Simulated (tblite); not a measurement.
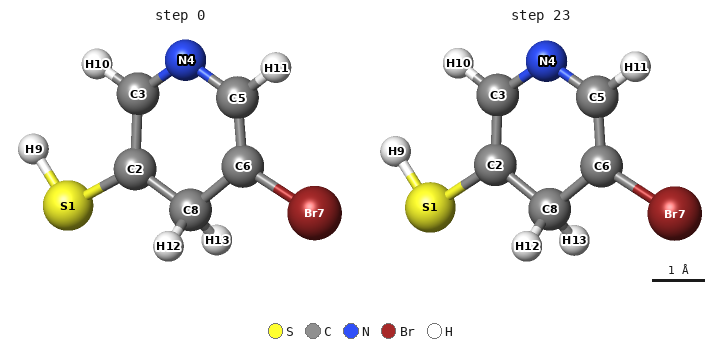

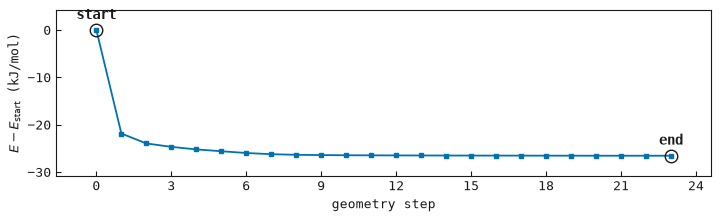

First and last geometry of a relaxation of C₅H₅BrNS (multiplicity 2), with the history of the run. The picture is a ball-and-stick view, seen from a free direction.

Theory: GFN2-xTB geometry optimisation, gas phase (tblite 0.8.0). 

Question: What do the curves and the structures tell?

Answer: It converged. The largest move after the best rigid fit is that of C2, 0.082 Å. Largest moves by element: C 0.082 Å, H 0.068 Å, S 0.063 Å, N 0.028 Å, Br 0.009 Å. Some distances before and after: C2–C3 1.478 → 1.370 Å, C6–Br7 1.861 → 1.894 Å, N4–C5 1.370 → 1.339 Å, C3–N4 1.308 → 1.329 Å. Among the angles between lasting bonds that change: S1–C2–C8 122.8° → 115.9°, S1–C2–C3 119.0° → 123.2°, C2–S1–H9 100.0° → 96.0°. The energy falls by 26.5 kJ/mol in 23 geometry steps. Cost: 0.17 s on 1 thread of Arm Neoverse V1, with other jobs on the host.
